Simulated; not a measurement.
Molecular dynamics, with input and output: CH$_{7}$AlS (part 1 of 3)

The run: molecular dynamics of CH$_{7}$AlS. Method and program: RKS PBE0/6-31G*.

It belongs to a series of runs on one base structure; here: dynamics from the highest image of the converged band. Figures and captions count atoms from 1; the log counts them from 0 in places.

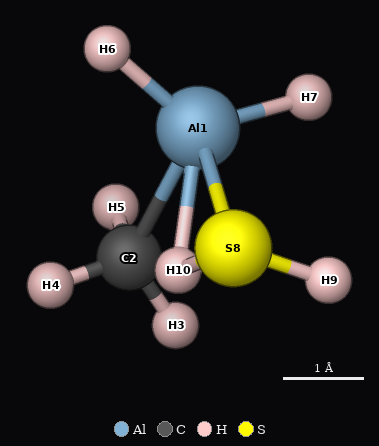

**Figure 1.** The input geometry (ball-and-stick view, seen at a tilt; atoms are numbered from 1 in the order of the input). Sticks mark near contacts. Bond lengths as drawn: Al–C 2.09 Å, Al–H 1.59 to 1.87 Å, Al–S 2.43 Å, C–H 1.10 to 1.11 Å and H–S 1.35 to 1.57 Å.

Input:
```yaml
crystal:
  periodic: [false, false, false]
  atoms:
    - { symbol: Al, position_ang: [-0.010155, -0.28489, 0.109654] }
    - { symbol: C, position_ang: [-0.058863, -0.095748, 2.191306] }
    - { symbol: H, position_ang: [-0.912054, -0.412905, 2.80121] }
    - { symbol: H, position_ang: [0.864302, -0.237547, 2.763211] }
    - { symbol: H, position_ang: [-0.177408, 0.997806, 2.08319] }
    - { symbol: H, position_ang: [1.408245, 0.177839, -0.434239] }
    - { symbol: H, position_ang: [-1.433479, 0.043538, -0.519852] }
    - { symbol: S, position_ang: [0.115008, -2.688244, 0.457299] }
    - { symbol: H, position_ang: [-1.220042, -2.86735, 0.483918] }
    - { symbol: H, position_ang: [0.031349, -1.520697, 1.508703] }
basis:
  gaussian: { orbitals: "6-31G*" }
hamiltonian:
  xc: pbe0
md:
  timestep: 0.5
  n_steps: 200
  ensemble: nve
  temperature: 300.0
  initial_velocities: maxwell_boltzmann
  seed: 4131
```

Run on 1 thread of Arm Neoverse V1, 24 GiB of memory available, shared host.

Launch command:
```bash
dft run input.yaml --threads 1 --pin off --max-ram 2048MiB --backend cpu --events-out ev --progress --plain --runs-dir out
```

Log:
```
Engine: dft, aarch64-unknown-linux-gnu
Functional definition: PBE0
  parameter a = 0.25
  parameter kappa = 0.804
  parameter beta = 0.06672455060314922
  exchange = (1 - a)*pbe_x(kappa = kappa, mu = beta*pi^2/3) + a*exact_x
  correlation = pbe_c(beta = beta)
746 factors; integrals over basis functions are off by at most 7.3e-4 eV
mean field evaluation 1: about -18569.6276 eV, gradient 3.8e1 eV
mean field evaluation 2: about -18568.2039 eV, gradient 4.3e1 eV
mean field evaluation 4: about -18573.1658 eV, gradient 1.5e0 eV
mean field evaluation 8: about -18573.1827 eV, gradient 1.4e-2 eV
mean field -18573.18269993 eV, -682.5518748669 hartree, gradient 7.1e-5 eV, S^2 0.000000; 0 other end points of the search recorded, 0 dependent functions left out
the calculation of the forces begins
reference -18573.18273155 eV, -682.5518760292 hartree; 21, 21 occupied and 46, 46 virtual orbitals, 746 factors
md step     0: t =     0.00 fs  T =   300.0 K  F+E_penalty+E_count = -18573.18269993 eV  E_kin = 0.310224 eV  conserved = -18572.87247593 eV  (23 SCF iters)
these checks for a lower state are left out or cut short: starts, cluster_reference, orbital_swaps, neighbouring_geometries, increment
746 factors; integrals over basis functions are off by at most 7.3e-4 eV
mean field evaluation 16: about -18573.1676 eV, gradient 2.1e-3 eV
mean field -18573.17769306 eV, -682.5516908678 hartree, gradient 8.9e-6 eV, S^2 0.000000; 0 other end points of the search recorded, 0 dependent functions left out
the calculation of the forces begins
reference -18573.17772466 eV, -682.5516920292 hartree; 21, 21 occupied and 46, 46 virtual orbitals, 746 factors
md step     1: t =     0.50 fs  T =   295.2 K  F+E_penalty+E_count = -18573.17769306 eV  E_kin = 0.305231 eV  conserved = -18572.87246245 eV  (27 SCF iters)
[... from here on the SCF iterations and repeated set-up lines of each step are left out, up to the last step ...]
md step     2: t =     1.00 fs  T =   281.0 K  F+E_penalty+E_count = -18573.16293472 eV  E_kin = 0.290568 eV  conserved = -18572.87236634 eV  (28 SCF iters)
md step     3: t =     1.50 fs  T =   259.0 K  F+E_penalty+E_count = -18573.14006984 eV  E_kin = 0.267875 eV  conserved = -18572.87219436 eV  (23 SCF iters)
md step     4: t =     2.00 fs  T =   232.1 K  F+E_penalty+E_count = -18573.11192995 eV  E_kin = 0.239962 eV  conserved = -18572.87196783 eV  (23 SCF iters)
md step     5: t =     2.50 fs  T =   203.5 K  F+E_penalty+E_count = -18573.08217873 eV  E_kin = 0.210456 eV  conserved = -18572.87172313 eV  (23 SCF iters)
md step     6: t =     3.00 fs  T =   177.2 K  F+E_penalty+E_count = -18573.05473902 eV  E_kin = 0.183235 eV  conserved = -18572.87150420 eV  (22 SCF iters)
md step     7: t =     3.50 fs  T =   156.4 K  F+E_penalty+E_count = -18573.03309833 eV  E_kin = 0.161744 eV  conserved = -18572.87135417 eV  (22 SCF iters)
md step     8: t =     4.00 fs  T =   143.5 K  F+E_penalty+E_count = -18573.01964788 eV  E_kin = 0.148347 eV  conserved = -18572.87130095 eV  (23 SCF iters)
md step     9: t =     4.50 fs  T =   139.2 K  F+E_penalty+E_count = -18573.01525257 eV  E_kin = 0.143904 eV  conserved = -18572.87134895 eV  (22 SCF iters)
md step    10: t =     5.00 fs  T =   142.8 K  F+E_penalty+E_count = -18573.01918413 eV  E_kin = 0.147707 eV  conserved = -18572.87147738 eV  (22 SCF iters)
md step    11: t =     5.50 fs  T =   152.6 K  F+E_penalty+E_count = -18573.02943247 eV  E_kin = 0.157783 eV  conserved = -18572.87164902 eV  (23 SCF iters)
md step    12: t =     6.00 fs  T =   165.8 K  F+E_penalty+E_count = -18573.04327099 eV  E_kin = 0.171447 eV  conserved = -18572.87182375 eV  (22 SCF iters)
md step    13: t =     6.50 fs  T =   179.8 K  F+E_penalty+E_count = -18573.05787918 eV  E_kin = 0.185909 eV  conserved = -18572.87197010 eV  (23 SCF iters)
md step    14: t =     7.00 fs  T =   192.2 K  F+E_penalty+E_count = -18573.07084342 eV  E_kin = 0.198773 eV  conserved = -18572.87206993 eV  (22 SCF iters)
md step    15: t =     7.50 fs  T =   201.5 K  F+E_penalty+E_count = -18573.08044741 eV  E_kin = 0.208327 eV  conserved = -18572.87212018 eV  (23 SCF iters)
md step    16: t =     8.00 fs  T =   206.6 K  F+E_penalty+E_count = -18573.08574678 eV  E_kin = 0.213620 eV  conserved = -18572.87212693 eV  (23 SCF iters)
md step    17: t =     8.50 fs  T =   207.3 K  F+E_penalty+E_count = -18573.08649862 eV  E_kin = 0.214399 eV  conserved = -18572.87209954 eV  (22 SCF iters)
md step    18: t =     9.00 fs  T =   204.0 K  F+E_penalty+E_count = -18573.08302948 eV  E_kin = 0.210983 eV  conserved = -18572.87204648 eV  (23 SCF iters)
md step    19: t =     9.50 fs  T =   197.4 K  F+E_penalty+E_count = -18573.07610841 eV  E_kin = 0.204134 eV  conserved = -18572.87197417 eV  (24 SCF iters)
md step    20: t =    10.00 fs  T =   188.5 K  F+E_penalty+E_count = -18573.06685246 eV  E_kin = 0.194966 eV  conserved = -18572.87188621 eV  (28 SCF iters)
md step    21: t =    10.50 fs  T =   178.8 K  F+E_penalty+E_count = -18573.05666201 eV  E_kin = 0.184876 eV  conserved = -18572.87178609 eV  (28 SCF iters)
md step    22: t =    11.00 fs  T =   169.7 K  F+E_penalty+E_count = -18573.04715395 eV  E_kin = 0.175474 eV  conserved = -18572.87167947 eV  (28 SCF iters)
md step    23: t =    11.50 fs  T =   162.9 K  F+E_penalty+E_count = -18573.04006002 eV  E_kin = 0.168484 eV  conserved = -18572.87157566 eV  (27 SCF iters)
md step    24: t =    12.00 fs  T =   160.1 K  F+E_penalty+E_count = -18573.03707061 eV  E_kin = 0.165583 eV  conserved = -18572.87148719 eV  (28 SCF iters)
md step    25: t =    12.50 fs  T =   162.7 K  F+E_penalty+E_count = -18573.03963005 eV  E_kin = 0.168202 eV  conserved = -18572.87142774 eV  (27 SCF iters)
md step    26: t =    13.00 fs  T =   171.5 K  F+E_penalty+E_count = -18573.04871638 eV  E_kin = 0.177307 eV  conserved = -18572.87140897 eV  (27 SCF iters)
md step    27: t =    13.50 fs  T =   186.9 K  F+E_penalty+E_count = -18573.06465609 eV  E_kin = 0.193219 eV  conserved = -18572.87143737 eV  (28 SCF iters)
md step    28: t =    14.00 fs  T =   208.4 K  F+E_penalty+E_count = -18573.08702197 eV  E_kin = 0.215510 eV  conserved = -18572.87151231 eV  (27 SCF iters)
md step    29: t =    14.50 fs  T =   235.0 K  F+E_penalty+E_count = -18573.11464253 eV  E_kin = 0.243016 eV  conserved = -18572.87162659 eV  (27 SCF iters)
md step    30: t =    15.00 fs  T =   264.9 K  F+E_penalty+E_count = -18573.14571976 eV  E_kin = 0.273952 eV  conserved = -18572.87176773 eV  (28 SCF iters)
md step    31: t =    15.50 fs  T =   296.0 K  F+E_penalty+E_count = -18573.17803090 eV  E_kin = 0.306110 eV  conserved = -18572.87192065 eV  (27 SCF iters)
md step    32: t =    16.00 fs  T =   326.0 K  F+E_penalty+E_count = -18573.20917787 eV  E_kin = 0.337109 eV  conserved = -18572.87206904 eV  (27 SCF iters)
md step    33: t =    16.50 fs  T =   352.6 K  F+E_penalty+E_count = -18573.23685685 eV  E_kin = 0.364661 eV  conserved = -18572.87219632 eV  (27 SCF iters)
md step    34: t =    17.00 fs  T =   374.1 K  F+E_penalty+E_count = -18573.25913004 eV  E_kin = 0.386844 eV  conserved = -18572.87228592 eV  (28 SCF iters)
md step    35: t =    17.50 fs  T =   389.1 K  F+E_penalty+E_count = -18573.27468891 eV  E_kin = 0.402366 eV  conserved = -18572.87232271 eV  (28 SCF iters)
md step    36: t =    18.00 fs  T =   397.3 K  F+E_penalty+E_count = -18573.28308842 eV  E_kin = 0.410793 eV  conserved = -18572.87229556 eV  (27 SCF iters)
md step    37: t =    18.50 fs  T =   399.1 K  F+E_penalty+E_count = -18573.28491458 eV  E_kin = 0.412715 eV  conserved = -18572.87219975 eV  (25 SCF iters)
md step    38: t =    19.00 fs  T =   396.3 K  F+E_penalty+E_count = -18573.28183732 eV  E_kin = 0.409796 eV  conserved = -18572.87204164 eV  (28 SCF iters)
md step    39: t =    19.50 fs  T =   391.3 K  F+E_penalty+E_count = -18573.27649231 eV  E_kin = 0.404651 eV  conserved = -18572.87184092 eV  (28 SCF iters)
md step    40: t =    20.00 fs  T =   387.3 K  F+E_penalty+E_count = -18573.27216033 eV  E_kin = 0.400531 eV  conserved = -18572.87162970 eV  (27 SCF iters)
md step    41: t =    20.50 fs  T =   387.6 K  F+E_penalty+E_count = -18573.27225966 eV  E_kin = 0.400812 eV  conserved = -18572.87144772 eV  (28 SCF iters)
md step    42: t =    21.00 fs  T =   394.9 K  F+E_penalty+E_count = -18573.27973138 eV  E_kin = 0.408400 eV  conserved = -18572.87133167 eV  (28 SCF iters)
md step    43: t =    21.50 fs  T =   411.1 K  F+E_penalty+E_count = -18573.29646684 eV  E_kin = 0.425160 eV  conserved = -18572.87130635 eV  (27 SCF iters)
md step    44: t =    22.00 fs  T =   436.7 K  F+E_penalty+E_count = -18573.32293075 eV  E_kin = 0.451555 eV  conserved = -18572.87137568 eV  (28 SCF iters)
md step    45: t =    22.50 fs  T =   470.5 K  F+E_penalty+E_count = -18573.35809508 eV  E_kin = 0.486572 eV  conserved = -18572.87152264 eV  (27 SCF iters)
md step    46: t =    23.00 fs  T =   510.6 K  F+E_penalty+E_count = -18573.39968835 eV  E_kin = 0.527972 eV  conserved = -18572.87171623 eV  (27 SCF iters)
md step    47: t =    23.50 fs  T =   553.9 K  F+E_penalty+E_count = -18573.44466406 eV  E_kin = 0.572743 eV  conserved = -18572.87192127 eV  (28 SCF iters)
md step    48: t =    24.00 fs  T =   597.3 K  F+E_penalty+E_count = -18573.48974199 eV  E_kin = 0.617635 eV  conserved = -18572.87210703 eV  (28 SCF iters)
md step    49: t =    24.50 fs  T =   637.9 K  F+E_penalty+E_count = -18573.53189126 eV  E_kin = 0.659640 eV  conserved = -18572.87225174 eV  (27 SCF iters)
md step    50: t =    25.00 fs  T =   673.4 K  F+E_penalty+E_count = -18573.56868131 eV  E_kin = 0.696337 eV  conserved = -18572.87234437 eV  (27 SCF iters)
md step    51: t =    25.50 fs  T =   702.2 K  F+E_penalty+E_count = -18573.59847881 eV  E_kin = 0.726097 eV  conserved = -18572.87238196 eV  (27 SCF iters)
md step    52: t =    26.00 fs  T =   723.5 K  F+E_penalty+E_count = -18573.62050962 eV  E_kin = 0.748140 eV  conserved = -18572.87236930 eV  (27 SCF iters)
md step    53: t =    26.50 fs  T =   737.4 K  F+E_penalty+E_count = -18573.63480489 eV  E_kin = 0.762488 eV  conserved = -18572.87231654 eV  (28 SCF iters)
md step    54: t =    27.00 fs  T =   744.5 K  F+E_penalty+E_count = -18573.64205945 eV  E_kin = 0.769822 eV  conserved = -18572.87223735 eV  (27 SCF iters)
md step    55: t =    27.50 fs  T =   745.9 K  F+E_penalty+E_count = -18573.64343220 eV  E_kin = 0.771286 eV  conserved = -18572.87214617 eV  (27 SCF iters)
md step    56: t =    28.00 fs  T =   743.0 K  F+E_penalty+E_count = -18573.64032959 eV  E_kin = 0.768274 eV  conserved = -18572.87205511 eV  (24 SCF iters)
md step    57: t =    28.50 fs  T =   737.1 K  F+E_penalty+E_count = -18573.63421446 eV  E_kin = 0.762243 eV  conserved = -18572.87197180 eV  (26 SCF iters)
md step    58: t =    29.00 fs  T =   729.7 K  F+E_penalty+E_count = -18573.62646849 eV  E_kin = 0.754567 eV  conserved = -18572.87190171 eV  (27 SCF iters)
md step    59: t =    29.50 fs  T =   721.9 K  F+E_penalty+E_count = -18573.61830053 eV  E_kin = 0.746453 eV  conserved = -18572.87184718 eV  (28 SCF iters)
md step    60: t =    30.00 fs  T =   714.5 K  F+E_penalty+E_count = -18573.61069292 eV  E_kin = 0.738883 eV  conserved = -18572.87180987 eV  (28 SCF iters)
md step    61: t =    30.50 fs  T =   708.4 K  F+E_penalty+E_count = -18573.60436403 eV  E_kin = 0.732574 eV  conserved = -18572.87179039 eV  (27 SCF iters)
md step    62: t =    31.00 fs  T =   704.0 K  F+E_penalty+E_count = -18573.59974077 eV  E_kin = 0.727951 eV  conserved = -18572.87179018 eV  (27 SCF iters)
md step    63: t =    31.50 fs  T =   701.2 K  F+E_penalty+E_count = -18573.59693111 eV  E_kin = 0.725121 eV  conserved = -18572.87181005 eV  (28 SCF iters)
md step    64: t =    32.00 fs  T =   700.0 K  F+E_penalty+E_count = -18573.59570540 eV  E_kin = 0.723856 eV  conserved = -18572.87184954 eV  (27 SCF iters)
md step    65: t =    32.50 fs  T =   699.7 K  F+E_penalty+E_count = -18573.59550020 eV  E_kin = 0.723593 eV  conserved = -18572.87190739 eV  (27 SCF iters)
md step    66: t =    33.00 fs  T =   699.6 K  F+E_penalty+E_count = -18573.59545385 eV  E_kin = 0.723474 eV  conserved = -18572.87198030 eV  (27 SCF iters)
md step    67: t =    33.50 fs  T =   698.6 K  F+E_penalty+E_count = -18573.59447240 eV  E_kin = 0.722414 eV  conserved = -18572.87205848 eV  (27 SCF iters)
md step    68: t =    34.00 fs  T =   695.5 K  F+E_penalty+E_count = -18573.59133589 eV  E_kin = 0.719198 eV  conserved = -18572.87213750 eV  (28 SCF iters)
md step    69: t =    34.50 fs  T =   689.1 K  F+E_penalty+E_count = -18573.58480040 eV  E_kin = 0.712591 eV  conserved = -18572.87220963 eV  (28 SCF iters)
md step    70: t =    35.00 fs  T =   678.3 K  F+E_penalty+E_count = -18573.57372985 eV  E_kin = 0.701465 eV  conserved = -18572.87226445 eV  (27 SCF iters)
md step    71: t =    35.50 fs  T =   662.4 K  F+E_penalty+E_count = -18573.55726141 eV  E_kin = 0.684972 eV  conserved = -18572.87228908 eV  (27 SCF iters)
md step    72: t =    36.00 fs  T =   640.9 K  F+E_penalty+E_count = -18573.53500945 eV  E_kin = 0.662740 eV  conserved = -18572.87226920 eV  (28 SCF iters)
md step    73: t =    36.50 fs  T =   614.2 K  F+E_penalty+E_count = -18573.50728500 eV  E_kin = 0.635092 eV  conserved = -18572.87219287 eV  (27 SCF iters)
md step    74: t =    37.00 fs  T =   583.3 K  F+E_penalty+E_count = -18573.47526915 eV  E_kin = 0.603212 eV  conserved = -18572.87205715 eV  (24 SCF iters)
md step    75: t =    37.50 fs  T =   550.4 K  F+E_penalty+E_count = -18573.44105022 eV  E_kin = 0.569177 eV  conserved = -18572.87187306 eV  (27 SCF iters)
md step    76: t =    38.00 fs  T =   518.1 K  F+E_penalty+E_count = -18573.40744614 eV  E_kin = 0.535779 eV  conserved = -18572.87166742 eV  (27 SCF iters)
md step    77: t =    38.50 fs  T =   489.4 K  F+E_penalty+E_count = -18573.37758466 eV  E_kin = 0.506105 eV  conserved = -18572.87147955 eV  (27 SCF iters)
md step    78: t =    39.00 fs  T =   467.0 K  F+E_penalty+E_count = -18573.35430078 eV  E_kin = 0.482949 eV  conserved = -18572.87135172 eV  (27 SCF iters)
md step    79: t =    39.50 fs  T =   452.8 K  F+E_penalty+E_count = -18573.33949996 eV  E_kin = 0.468185 eV  conserved = -18572.87131525 eV  (27 SCF iters)
md step    80: t =    40.00 fs  T =   447.1 K  F+E_penalty+E_count = -18573.33368424 eV  E_kin = 0.462304 eV  conserved = -18572.87138049 eV  (27 SCF iters)
md step    81: t =    40.50 fs  T =   449.0 K  F+E_penalty+E_count = -18573.33579952 eV  E_kin = 0.464268 eV  conserved = -18572.87153197 eV  (28 SCF iters)
md step    82: t =    41.00 fs  T =   456.2 K  F+E_penalty+E_count = -18573.34346457 eV  E_kin = 0.471730 eV  conserved = -18572.87173480 eV  (27 SCF iters)
md step    83: t =    41.50 fs  T =   465.7 K  F+E_penalty+E_count = -18573.35350231 eV  E_kin = 0.481557 eV  conserved = -18572.87194528 eV  (28 SCF iters)
md step    84: t =    42.00 fs  T =   474.3 K  F+E_penalty+E_count = -18573.36260806 eV  E_kin = 0.490485 eV  conserved = -18572.87212350 eV  (27 SCF iters)
md step    85: t =    42.50 fs  T =   479.4 K  F+E_penalty+E_count = -18573.36796733 eV  E_kin = 0.495725 eV  conserved = -18572.87224185 eV  (26 SCF iters)
md step    86: t =    43.00 fs  T =   479.1 K  F+E_penalty+E_count = -18573.36768841 eV  E_kin = 0.495399 eV  conserved = -18572.87228892 eV  (26 SCF iters)
md step    87: t =    43.50 fs  T =   472.6 K  F+E_penalty+E_count = -18573.36099147 eV  E_kin = 0.488724 eV  conserved = -18572.87226764 eV  (26 SCF iters)
md step    88: t =    44.00 fs  T =   460.3 K  F+E_penalty+E_count = -18573.34817312 eV  E_kin = 0.475981 eV  conserved = -18572.87219196 eV  (26 SCF iters)
md step    89: t =    44.50 fs  T =   443.2 K  F+E_penalty+E_count = -18573.33040385 eV  E_kin = 0.458324 eV  conserved = -18572.87208030 eV  (22 SCF iters)
md step    90: t =    45.00 fs  T =   423.1 K  F+E_penalty+E_count = -18573.30944113 eV  E_kin = 0.437489 eV  conserved = -18572.87195168 eV  (23 SCF iters)
md step    91: t =    45.50 fs  T =   401.8 K  F+E_penalty+E_count = -18573.28732570 eV  E_kin = 0.415502 eV  conserved = -18572.87182325 eV  (21 SCF iters)
md step    92: t =    46.00 fs  T =   381.4 K  F+E_penalty+E_count = -18573.26610905 eV  E_kin = 0.394402 eV  conserved = -18572.87170747 eV  (22 SCF iters)
md step    93: t =    46.50 fs  T =   363.6 K  F+E_penalty+E_count = -18573.24764410 eV  E_kin = 0.376031 eV  conserved = -18572.87161295 eV  (24 SCF iters)
md step    94: t =    47.00 fs  T =   350.0 K  F+E_penalty+E_count = -18573.23344084 eV  E_kin = 0.361899 eV  conserved = -18572.87154211 eV  (22 SCF iters)
md step    95: t =    47.50 fs  T =   341.5 K  F+E_penalty+E_count = -18573.22459578 eV  E_kin = 0.353094 eV  conserved = -18572.87150159 eV  (22 SCF iters)
md step    96: t =    48.00 fs  T =   338.7 K  F+E_penalty+E_count = -18573.22174479 eV  E_kin = 0.350256 eV  conserved = -18572.87148918 eV  (21 SCF iters)
md step    97: t =    48.50 fs  T =   341.9 K  F+E_penalty+E_count = -18573.22507226 eV  E_kin = 0.353568 eV  conserved = -18572.87150402 eV  (21 SCF iters)
md step    98: t =    49.00 fs  T =   350.8 K  F+E_penalty+E_count = -18573.23433285 eV  E_kin = 0.362790 eV  conserved = -18572.87154311 eV  (22 SCF iters)
md step    99: t =    49.50 fs  T =   364.9 K  F+E_penalty+E_count = -18573.24890155 eV  E_kin = 0.377299 eV  conserved = -18572.87160242 eV  (21 SCF iters)
md step   100: t =    50.00 fs  T =   383.1 K  F+E_penalty+E_count = -18573.26784238 eV  E_kin = 0.396165 eV  conserved = -18572.87167735 eV  (22 SCF iters)
md step   101: t =    50.50 fs  T =   404.4 K  F+E_penalty+E_count = -18573.28998286 eV  E_kin = 0.418218 eV  conserved = -18572.87176436 eV  (23 SCF iters)
md step   102: t =    51.00 fs  T =   427.5 K  F+E_penalty+E_count = -18573.31396899 eV  E_kin = 0.442107 eV  conserved = -18572.87186211 eV  (23 SCF iters)
md step   103: t =    51.50 fs  T =   450.9 K  F+E_penalty+E_count = -18573.33828426 eV  E_kin = 0.466313 eV  conserved = -18572.87197156 eV  (21 SCF iters)
md step   104: t =    52.00 fs  T =   473.0 K  F+E_penalty+E_count = -18573.36124104 eV  E_kin = 0.489149 eV  conserved = -18572.87209189 eV  (21 SCF iters)
md step   105: t =    52.50 fs  T =   492.0 K  F+E_penalty+E_count = -18573.38099821 eV  E_kin = 0.508781 eV  conserved = -18572.87221684 eV  (23 SCF iters)
md step   106: t =    53.00 fs  T =   506.1 K  F+E_penalty+E_count = -18573.39567223 eV  E_kin = 0.523343 eV  conserved = -18572.87232930 eV  (23 SCF iters)
```

Timing: the PBE0/6-31G* dynamics run behind this (10 atoms in its input) took 11 min (wall time) on one thread of Arm Neoverse V1. The machine was shared, so the time is rough. The program was a development build.
